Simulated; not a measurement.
**BP (model cell, started as NiAs type): from the cell to its phonons**

Wanted: vibrations and spectra of BP (model cell, started as NiAs type); the cell is already relaxed. After the zone centre comes a 3×3×2 q mesh on a 15×15×8 k mesh.

Program: an electronic-structure code. Level of theory: DFT PBE, scalar-relativistic, plane waves, PAW; PAW set soft_1. Results are calculated unless marked as measured.

The structure was built from a prototype and need not be the compound's stable phase.

## Step 1: Starting point

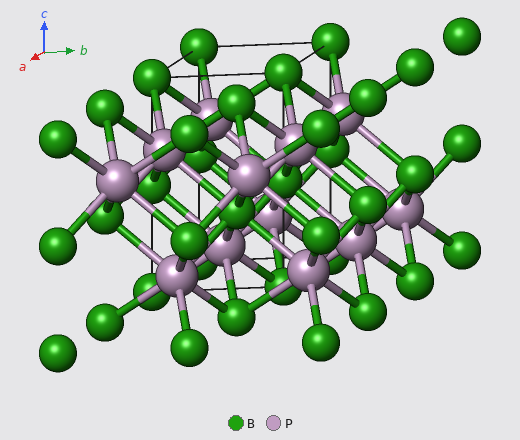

Start, viewed slightly off an axis; boron green, phosphorus pink. 3×2×1 cells are drawn. Bonds to atoms that aren't drawn are left out. Some periodic images of atoms are drawn too.

## Step 2: Modes at Γ

The cell comes from relaxations at this level that are not shown. The zone centre comes first: it holds the modes that light can see, as far as symmetry allows. No field response is asked, since the mesh shows no gap.

Contents of input.yaml:

```yaml
crystal:
  lattice:
    - [3.066222355, 0.0, 0.0]
    - [-1.5331111775, 2.6554264531, 0.0]
    - [0.0, 0.0, 5.077006975]
  atoms:
    - { symbol: B, position: [0.0, 0.0, 0.0] }
    - { symbol: B, position: [0.0, 0.0, 0.5] }
    - { symbol: P, position: [0.3333333333, 0.6666666667, 0.25] }
    - { symbol: P, position: [0.6666666667, 0.3333333333, 0.75] }
kpoints:
  mp_grid: { grid: [15, 15, 8] }
hamiltonian:
  xc: pbe
  pseudopotentials: { kind: paw, paw: { folder: soft_1 } }
scf:
  occupations: { method: methfessel_paxton, width: 0.2 }
output:
  eigenvalues: true
phonons:
  method: dfpt
```

Launch:

```bash
$ dft run input.yaml --threads 4 --pin off --max-ram 10240MiB --backend cpu --events-out ev --progress --plain --runs-dir out
```

Numbers of over 12 decimals in the logs are rounded to 6 here.

What it wrote:

```text
Engine: dft, aarch64-unknown-linux-gnu
Pseudopotentials: kind: paw
Pseudopotential: B, paw, valence charge 3, recommended cutoff 420 eV (normal), soft_1/B.paw
Pseudopotential: P, paw, valence charge 5, recommended cutoff 420 eV (normal), soft_1/P.paw
Functional definition: PBE
  parameter kappa = 0.804
  parameter beta = 0.066725
  exchange = pbe_x(kappa = kappa, mu = beta*pi^2/3)
  correlation = pbe_c(beta = beta)
Crystal: 4 atoms, lattice volume = 41.338 Å³
Basis set: ecut = 420 eV, 785 PW (Γ), exchange–correlation on 48×48×72 points (8 copies of the dense FFT grid, shifted against one another)
Bands: 12, of which v1, the nominal top of the filled ones, is band 8 counted from 1 (7 counted from 0)
Symmetry: 24 space group operations
k-points: 488 of 1800 (irreducible under 2 space group operations, time reversal used)
Non-local potential: B, projectors of the file, l = 0: 2, l = 1: 2, l = 2: 1
Non-local potential: P, projectors of the file, l = 0: 2, l = 1: 2, l = 2: 1
PAW form: soft (Blöchl's): semilocal exchange-correlation on the pseudo side does not see the compensation charge
PAW one-centre angular grid: B, 110 points (default); XC on 64 Gauss nodes
PAW one-centre angular grid: P, 110 points (default); XC on 64 Gauss nodes
Initial density: superposition of atomic densities (chi_scale 0.1, normalization cell, long waves kept (reshape's long-wave potential 0.00 eV rms))
Initial wavefunctions: pseudopotential atomic-orbital guess
Functional: x = pbe(κ = 0.804, μ = 0.219515), c = pbe(β = 0.066725)
SCF iter   1: F=—  HF=-1820.539953 eV  |F-HF|=—  |Δ(HF+E_count)|=         —  Δρ=5.23e-2  dr2=1.42e0  ethr=3.10e-3  ⟨swp⟩=5.4  Hψ=37452  notcnv=0
preconditioner: auto → none  [metal: Δε(μ)=0.004 eV  Ē_g=9.649 eV  σ=0.200 eV  W_gap=0.02  n_scr=2 (ndim 8)  ℏωp=23.1 eV  f_vac=0.000  D(μ)=1.11/eV (n_scr^D=2)  sad-step TF]
SCF iter   2: F=—  HF=-1820.275118 eV  |F-HF|=—  |Δ(HF+E_count)|=   2.65e-1  S|Δr|=    0.00e0  Δρ=3.09e-2  dr2=5.01e-1  ethr=3.10e-3  ⟨swp⟩=1.6  Hψ=10200  notcnv=0  defer=7
SCF iter   3: F=—  HF=-1820.133738 eV  |F-HF|=—  |Δ(HF+E_count)|=   1.41e-1  S|Δr|=    0.00e0  Δρ=1.59e-3  dr2=8.81e-4  ethr=3.10e-3  ⟨swp⟩=2.7  Hψ=11218  notcnv=0  defer=7
SCF iter   4: F=—  HF=-1820.134247 eV  |F-HF|=—  |Δ(HF+E_count)|=   5.08e-4  S|Δr|=    0.00e0  Δρ=2.97e-4  dr2=2.21e-5  ethr=5.51e-6  ⟨swp⟩=2.6  Hψ=10032  notcnv=0  defer=7
SCF iter   5: F=—  HF=-1820.134251 eV  |F-HF|=—  |Δ(HF+E_count)|=   4.34e-6  S|Δr|=    0.00e0  Δρ=3.57e-5  dr2=4.63e-7  ethr=1.38e-7  ⟨swp⟩=2.3  Hψ=9531  notcnv=0  defer=7
SCF iter   6: F=—  HF=-1820.134251 eV  |F-HF|=—  |Δ(HF+E_count)|=   1.23e-7  S|Δr|=    0.00e0  Δρ=4.37e-6  dr2=4.16e-9  ethr=2.90e-9  ⟨swp⟩=2.4  Hψ=9855  notcnv=0  defer=23
SCF iter   7: F=—  HF=-1820.134251 eV  |F-HF|=—  |Δ(HF+E_count)|=   4.15e-9  S|Δr|=    0.00e0  Δρ=3.87e-7  dr2=3.11e-11  ethr=2.60e-11  ⟨swp⟩=2.2  Hψ=9649  notcnv=0  defer=23
SCF iter   8: F=-1820.134251 eV  HF=-1820.134251 eV  |F-HF|=4.55e-13  |Δ(HF+E_count)|=  3.59e-11  S|Δr|=    0.00e0  Δρ=2.46e-8  dr2=8.72e-14  ethr=1.00e-12  ⟨swp⟩=5.6  Hψ=25543  notcnv=0
the search or the solves at the SCF's close seem to have found levels that the self-consistency loop had missed (the run counts 1). By its estimate they hold under 1e-12 electrons; where the run keeps them, the occupations were computed again with them
SCF 1 converged in 8 iterations: F = -1820.134251 eV  dr2 = 8.72e-14
  greatest PAW one-centre occupation: 0.793 electrons in one spin orbital (limit 2), on the P atom at site 3 (counted from 0), in its partial waves of l = 0
DFPT response loops at Γ: preconditioner auto → Kerker (q_TF=auto, 2.329 Å⁻¹) (partly filled bands, converged f_vac=0.000); β = 1.00, the filter's whole step (`scf.mixing.beta` (0.50) is not read by the response loops under this deck's `scf.mixing.preconditioner`; to damp them name `kerker` or `kerker_dos`, under which they read `scf.mixing.beta`, and type it under 1.00, their step now; both keys bind the ground state too); Broyden in place of MSR1
SCF converged after 8 iterations
Stability not checked: this state was not tested for a lower state beside it, because cold or Methfessel-Paxton smearing, or corrected tetrahedra, fill the levels in a way that the test cannot read (fill_not_monotonic; see scf.lower_state_search)
Free energy (F): -1820.134251 eV
Harris-Foulkes:  -1820.134251 eV  (|F-HF|=4.55e-13)
Internal energy: -1820.132741 eV  (E = F + TS)
E sigma→0 (E₀):  -1820.133874 eV
Entropy (-TS):   -0.001509 eV (-0.377 meV/atom)
Fermi energy:    11.615618 eV
--- Per-component energies (eV) ---
  E_band       = 77.498325
  E_kinetic    = 233.191629
  E_local      = -41.921975  (includes V_loc(G=0)·N_el)
  E_nonlocal   = 81.957051
  E_hartree    = 12.135540
  E_xc         = -211.802403
  E_vxc        = -200.093993  (∫ρ·V_xc dr)
  E_paw        = -1271.942175  (= ΣΔE_a)
  E_vpaw       = -19.905474  (= ΣTr[D̂ρ^β])
  E_aug_tail   = 0.000007  (compensation charges beyond the density's cutoff)
  E_ewald      = -621.750415
  E_smearing   = -0.001509  (= −TS)
  E_closure    = 0.000000  (closes the sum)
  Σ components = -1820.134251   (vs F -1820.134251, Δ=0.00e0)
--- Band table (eV; the first three rows and the last of 488) ---
  k-point 0: bands = [... 4 lower, 10.4686, 11.7867, 12.7186, 12.7186, 14.4829, 14.4829, 16.0859, 16.1855]
  k-point 1: bands = [... 4 lower, 10.5350, 11.1251, 12.6245, 12.6245, 14.4786, 14.4786, 16.1061, 16.2326]
  k-point 2: bands = [... 4 lower, 10.7309, 10.7309, 12.3377, 12.3377, 14.5569, 14.5569, 16.1589, 16.2836]
  k-point 487: bands = [... 4 lower, 4.8237, 7.1700, 8.1373, 9.4436, 10.5798, 14.3808, 16.5548, 17.5648]
--- Phonons (Γ-DFPT): 4 representative perturbations + reference, on 488 of 1800 k-points (Σ response iterations 12) ---
  k mesh reduced under 2 symmetry operations, with k and −k counted as one. Each operation leaves every solved perturbation unchanged. A smaller set is not used because it would not reduce the number of displacements times k-points to solve
  ASR residual: 8.597e-6 → 0.000e0 eV/Å²; symmetrization residual: 1.514e-6 eV/Å²
  ASR residual per site (eV/Å²): 8.60e-6 8.60e-6 6.46e-6 6.46e-6
  Γ frequencies (cm⁻¹): -440.99 -322.85 -322.85 0.00 0.00 0.00 187.12 187.12 271.01 271.01 277.85 391.89
  non-analytic LO–TO correction: not included (Born effective charges unavailable; polar crystals: no LO–TO splitting at Γ)
```

Wall time 24 s (4 threads of Arm Neoverse V1, shared host); peak memory 0.99 GiB; 91 s of CPU time.

The column dr2 measures how far the density is from self-consistency, as an energy; F and HF (Harris–Foulkes) agree once it is small.

Numbers from this step:

* volume per atom: 10.33 Å³
* gap on the k-mesh: 0 eV
* sum-rule residual before enforcement: 8.60e-6 eV/Å²
* point group: 6/mmm
* highest optical mode at the zone centre (no LO-TO term): 391.9 cm⁻¹
* lowest optical zone-centre mode: -441.0 cm⁻¹

Patterns of degenerate modes are one choice out of their space. The modes at Γ (shares of kinetic energy by element, %) (negative means imaginary):

```tsv
mode	frequency (cm⁻¹)	symmetry	B %	P %
1	-441.0	A2u	74	26
2	-322.9	E2u	100	0
3	-322.9	E2u	100	0
4	0.0	acoustic	26	74
5	0.0	acoustic	26	74
6	0.0	acoustic	26	74
7	187.1	E2g	0	100
8	187.1	E2g	0	100
9	271.0	E1u	74	26
10	271.0	E1u	74	26
11	277.9	B2u	100	0
12	391.9	B1g	0	100
```

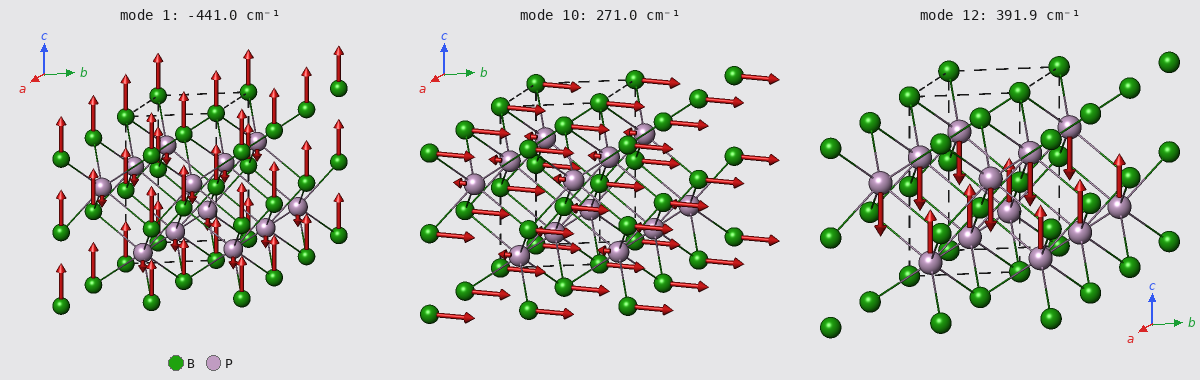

Displacement patterns of modes 1, 10 and 12 at Γ; arrows are exaggerated. Bonds to atoms that aren't drawn are left out. 3×2×1 cells are drawn. Some periodic images of atoms are drawn too.

Before it was imposed, the acoustic sum rule was missed by 8.6e-6 eV/Å². Small misses are needed for a sound result but don't prove that mesh and cutoff are converged. The lowest optical mode is imaginary, 441.0i cm⁻¹, so the energy falls along it.

## Step 3: The dispersion

Stability and thermal properties need the whole zone. Linear response on a 3×3×2 q mesh gives force constants as far as a supercell of that size would.

input.yaml, as its differences from that of step 2:

```diff
@@ -21 +21,9 @@
   method: dfpt
+  qmesh: [3, 3, 2]
+  temperatures: { t_max: 1000, t_step: 50 }
+  qpath:
+    path:
+      - [[0.0, 0.0, 0.0], [0.5, 0.0, 0.0], [0.33333333, 0.33333333, 0.0], [0.0, 0.0, 0.0], [0.0, 0.0, 0.5], [0.5, 0.0, 0.5], [0.33333333, 0.33333333, 0.5], [0.0, 0.0, 0.5]]
+      - [[0.5, 0.0, 0.5], [0.5, 0.0, 0.0]]
+      - [[0.33333333, 0.33333333, 0.5], [0.33333333, 0.33333333, 0.0]]
+    npoints: 10
```

What it wrote:

```text
Warning: phonons: the dynamical matrix that this run interpolates holds no multipole term above the dipole-dipole one, and a site of this crystal is no centre of inversion, so its interpolated transverse optical and acoustic branches and sound speeds can stay off near Gamma, and the density of states and the thermodynamics with them. What a run solves at a wave vector of phonons.qpoints, Gamma apart, where the deck admits one, is free of this, and under fd what a larger phonons.supercell samples
[...]
Crystal: 4 atoms, lattice volume = 41.338 Å³
Basis set: ecut = 420 eV, 785 PW (Γ), exchange–correlation on 48×48×72 points (8 copies of the dense FFT grid, shifted against one another)
Bands: 12, of which v1, the nominal top of the filled ones, is band 8 counted from 1 (7 counted from 0)
Symmetry: 24 space group operations
k-points: 135 of 1800
[...]
SCF iter   1: F=—  HF=-1820.539962 eV  |F-HF|=—  |Δ(HF+E_count)|=         —  Δρ=5.23e-2  dr2=1.42e0  ethr=3.10e-3  ⟨swp⟩=5.3  Hψ=10267  notcnv=0
[...]
SCF iter   8: F=-1820.134251 eV  HF=-1820.134251 eV  |F-HF|=1.36e-12  |Δ(HF+E_count)|=  3.75e-11  S|Δr|=    0.00e0  Δρ=2.47e-8  dr2=8.78e-14  ethr=1.00e-12  ⟨swp⟩=5.8  Hψ=7135  notcnv=0
SCF 1 converged in 8 iterations: F = -1820.134251 eV  dr2 = 8.78e-14
[...]
iter 1 solved again at ethr=2.06e-7 eV; its pass at ethr=3.10e-3 eV (dr2=3.29e-5 eV) is discarded
SCF iter   1: F=—  HF=-1820.134251 eV  |F-HF|=—  |Δ(HF+E_count)|=         —  Δρ=2.55e-7  dr2=3.47e-11  ethr=2.06e-7  ⟨swp⟩=3.1  Hψ=15591  notcnv=0
eigensolver tolerance schedule: the retry pair's looser diagonalisation over-reported the residual by 947954.20 of it (diagonalisation noise at an unbounded share of the residual, at the tolerance the schedule requests for it); recorded, not acted on — ethr = c·dr2/N_el stays at c = 1.0e-1
[...]
SCF iter   2: F=—  HF=-1820.134251 eV  |F-HF|=—  |Δ(HF+E_count)|=   4.74e-7  S|Δr|=    0.00e0  Δρ=1.93e-7  dr2=2.15e-11  ethr=1.00e-12  ⟨swp⟩=3.3  Hψ=3855  notcnv=0
SCF iter   3: F=-1820.134251 eV  HF=-1820.134251 eV  |F-HF|=4.09e-12  |Δ(HF+E_count)|=  4.77e-12  S|Δr|=    0.00e0  Δρ=1.05e-7  dr2=6.21e-12  ethr=1.00e-12  ⟨swp⟩=1.5  Hψ=4880  notcnv=0
SCF 2 converged in 3 iterations: F = -1820.134251 eV  dr2 = 6.21e-12
phonons: the bands overlap, so this run is a metal and interpolates without the dipole-dipole term. If the crystal is really an insulator or semiconductor, its LO-TO splitting is missing
NSCF: frozen V_eff on 135 k-points
WARN: eigensolver did not converge in 2 slots of this pass, the one above among them; of largest residual over every band (k=41): 1 band(s) unlocked (lowest unlocked band 11, counted from 0; max residual 9.48e-6 eV among the unlocked bands, 9.48e-6 eV over every band); of lowest unlocked band (k=41): band 11
[...]
DFPT response loops at q = (0, 0, 0) (fractional): preconditioner auto → Kerker (q_TF=auto, 2.329 Å⁻¹) (partly filled bands, converged f_vac=0.000); β = 1.00, the filter's whole step (`scf.mixing.beta` (0.50) is not read by the response loops under this deck's `scf.mixing.preconditioner`; to damp them name `kerker` or `kerker_dos`, under which they read `scf.mixing.beta`, and type it under 1.00, their step now; both keys bind the ground state too); Broyden in place of MSR1
[...]
SCF converged after 8 iterations
[...]
Free energy (F): -1820.134251 eV
[...]
Internal energy: -1820.132741 eV  (E = F + TS)
E sigma→0 (E₀):  -1820.133874 eV
Entropy (-TS):   -0.001509 eV (-0.377 meV/atom)
Fermi energy:    11.615618 eV
[...]
--- Band table (eV; the first three rows and the last of 135) ---
  k-point 0: bands = [... 4 lower, 10.4686, 11.7867, 12.7186, 12.7186, 14.4829, 14.4829, 16.0859, 16.1855]
  k-point 1: bands = [... 4 lower, 10.5350, 11.1251, 12.6245, 12.6245, 14.4786, 14.4786, 16.1061, 16.2326]
  k-point 2: bands = [... 4 lower, 10.7309, 10.7309, 12.3377, 12.3377, 14.5569, 14.5569, 16.1589, 16.2836]
  k-point 134: bands = [... 4 lower, 3.8438, 3.8438, 11.5991, 11.5991, 11.8920, 11.8920, 13.9488, 13.9488]
--- Phonons (Γ-DFPT): 4 representative perturbations + reference (Σ response iterations 12) ---
  ASR residual: 9.439e-6 → 0.000e0 eV/Å²; symmetrization residual: 1.253e-7 eV/Å²
  ASR residual per site (eV/Å²): 9.44e-6 9.44e-6 5.14e-6 5.14e-6
[...]
--- Phonons (arbitrary-q DFPT): 6 irreducible q on the 3×3×2 mesh ---
  q = [0.0000, 0.0000, 0.0000] (star 1, of the zone-centre solve; hermiticity 2.16e-8, symmetrization 5.05e-15): -440.99 -322.85 -322.85 -0.00 -0.00 0.00 187.12 187.12 271.01 271.01 277.85 391.89
  q = [0.0000, 0.0000, -0.5000] (star 1, 4 solved perturbations in 1135 linear systems a pass and spin channel, the states on 488 of 1800 k-point pairs; hermiticity 5.67e-8, symmetrization 2.01e-11): -220.21 -220.21 -129.00 -129.00 -129.00 -129.00 260.44 260.44 260.44 260.44 285.40 285.40
[...]
sum rule: each row above includes the acoustic sum rule's correction from the zone centre's row sums; it moved no ω² by more than (0.49 cm⁻¹)²
  mesh force constants: q→R imaginary residual 0.00e0; ASR residual 9.439e-6 → 0.000e0 eV/Å²; symmetrization residual 3.553e-15 eV/Å²
  interpolated dispersion: 93 rows × 12 modes
  density of states and harmonic sums: on the 24×24×12 q-mesh, interpolated from the force constants of a 3×3×2 supercell (no non-analytic term)
  largest difference from the sums on the solved wave vectors: F 1.17e-1 eV, S 1.65e-4 and C_V 4.85e-5 eV/K
  zero-point energy: 0.159282 eV/cell   skipped modes (ω ≤ 0): 805, of them read as no rigid motion or as one in doubt: 802 (1.771e0 modes/cell left out, lowest -440.99 cm⁻¹)   left out of the sums: 1.48e-1 of the cell's modes: C_V's classical limit lies that fraction below 3 k_B per atom; for a crystal, a wire or a layer, F and S can be off by more, and a phonons.interpolated_qmesh denser along its periods is the remedy for the sampling
```

Wall time 2.8 min (4 threads); peak memory 1.3 GiB.

Numbers from this step:

| Item | Value |
| --- | --- |
| sum-rule residual before enforcement | 9.44e-6 eV/Å² |
| lowest frequency on the path | -441.0 cm⁻¹ |
| highest frequency on the path or at a solved wavevector | 489.3 cm⁻¹ |
| lowest mode on the q mesh (acoustic modes at Γ apart) | -441.0 cm⁻¹ |

Frequencies (cm⁻¹) solved at each irreducible wavevector; negative means imaginary. Frequencies by wavevector, by row:

```tsv
q in reciprocal lattice units	star	mode 1	mode 2	mode 3	mode 4	mode 10	mode 11	mode 12
0 0 0	1	-441	-322.9	-322.9	0	271	277.9	391.9
0 0 -0.5	1	-220.2	-220.2	-129	-129	260.4	285.4	285.4
0 0.3333 0	6	-378	-61.4	82.2	131.8	340.4	381.4	453.5
0 0.3333 -0.5	6	-197.7	-197.7	78.5	78.5	313.3	372.7	372.7
0.3333 0.3333 0	2	-399	121.3	121.3	151.4	364.8	364.8	365.1
0.3333 0.3333 -0.5	2	-168.9	-168.9	88.7	88.7	342.3	418.3	418.3
```

[end of part 1 of 2]

[Logs are printed without paths, hosts, clocks, repeated set-up lines and the standing remarks that a program may print on its own settings, such as how far it seeks lower states.]

[Hosts, paths, dates, database ids (printed as entryN), source tags and the programs' standing remarks are cut or masked in the printed files.]
